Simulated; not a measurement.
BH5N2OSi (SMILES N[Si]1(O)BN1)

Input

```
crystal:
  periodic: [false, false, false]
  atoms:
    - { symbol: "N", position_ang: [-0.218, 0.3975, 1.8613] }
    - { symbol: Si, position_ang: [0.2154, -0.1357, 0.226] }
    - { symbol: O, position_ang: [1.8576, -0.4653, 0.0062] }
    - { symbol: B, position_ang: [-1.0029, -0.1856, -1.3025] }
    - { symbol: "N", position_ang: [-0.2666, 1.0482, -0.9608] }
    - { symbol: H, position_ang: [0.1027, -0.2363, 2.5351] }
    - { symbol: H, position_ang: [-1.2814, 0.3837, 1.8961] }
    - { symbol: H, position_ang: [1.9543, -1.2128, -0.6171] }
    - { symbol: H, position_ang: [-1.7666, -0.7757, -2.0038] }
    - { symbol: H, position_ang: [0.4886, 1.1308, -1.6376] }
basis:
  gaussian: { orbitals: def2-SVP }
hamiltonian:
  xc: pbe
  dispersion: d4
relax:
  f_tol: 0.015
  max_steps: 40
output:
  orbitals: {}
```

Launched as:

```sh
dft run input.yaml --threads 2 --pin off --max-ram 3072MiB --backend cpu --events-out ev --progress --plain --runs-dir out
```

The fields are those of the relaxed geometry.

The calculation used RKS PBE-D4/def2-SVP.

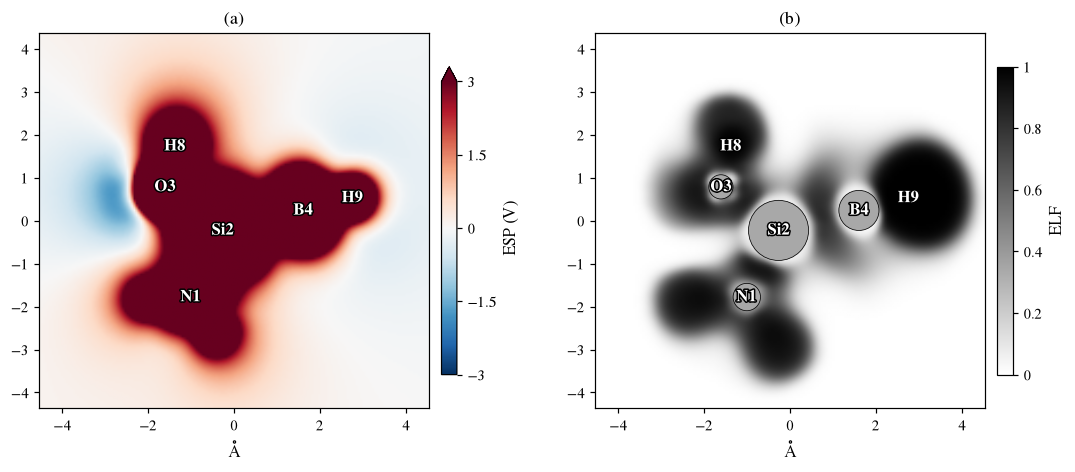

Figure 1. (a) molecular electrostatic potential; (b) ELF on the plane of atoms Si2, O3 and H8. Grey discs cover the atomic cores in the ELF map.

Question: Interpret the plot.

Answer:
- The plane passes through N, Si, O, B and H nuclei.
- Si–O (1.68 Å): the ELF peaks at about 0.85 between the atoms; a shared but strongly polarised pair.
- Si–N (1.72 Å): the ELF peaks at about 0.90 between the atoms; a polar covalent bond.
- Si–B (1.93 Å): the ELF peaks at about 0.75 between the atoms.
- O–H (0.97 Å): the ELF climbs to about 1 towards the hydrogen, as it does in any bond to H (an ordinary covalent bond to hydrogen).
- The ELF also peaks beside O3, away from the bonds: lone-pair regions.
- In this plane, outside the dense part of the molecule, the potential is most negative (−1.7 V) near O3.

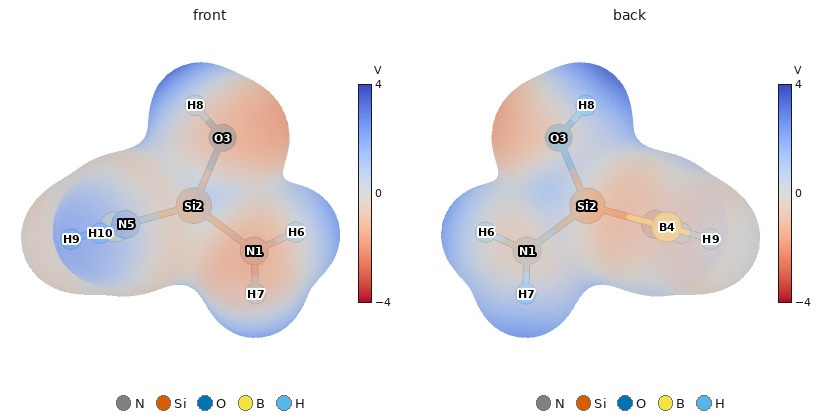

Figure 2. The molecular electrostatic potential painted on the density surface at 0.004 e/bohr³, seen from the front and from behind; the colour scale runs from red (negative) to blue (positive).

Question: Describe the electrostatic potential map.

Answer: The most negative region (about −1.6 V) lies over N1 and O3, the most positive (about +3.0 V) over H8.

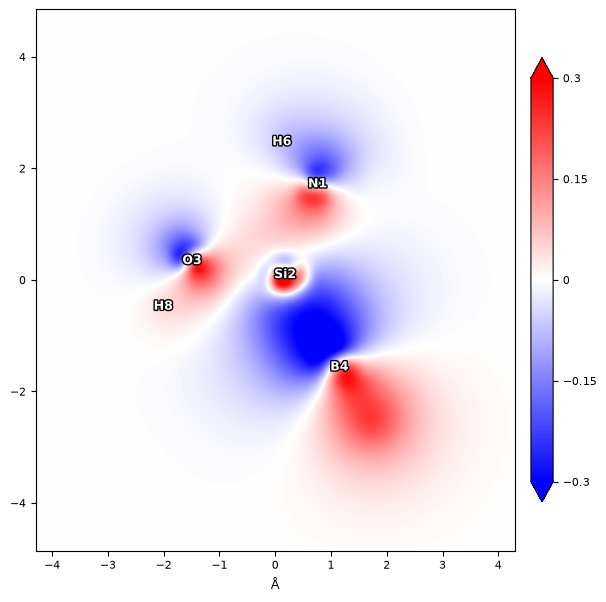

Figure 3. The HOMO on the plane of atoms N1, Si2 and O3 (values in Å⁻³ᐟ²; the overall sign is arbitrary).

Question: Where does this orbital lie, and at what energy?

Answer: It lies mainly on N1 (about 25 %), B4 (about 25 %), Si2 (about 25 %) and N5 (about 10 %). Its energy is −5.03 eV.

Time and hardware: the PBE-D4/def2-SVP relaxation behind this (10 atoms in its input) took 24 s on 2 threads of Arm Neoverse V2, with a peak memory of 0.15 GiB. The host was shared, so the time is rough. The program was a development build.
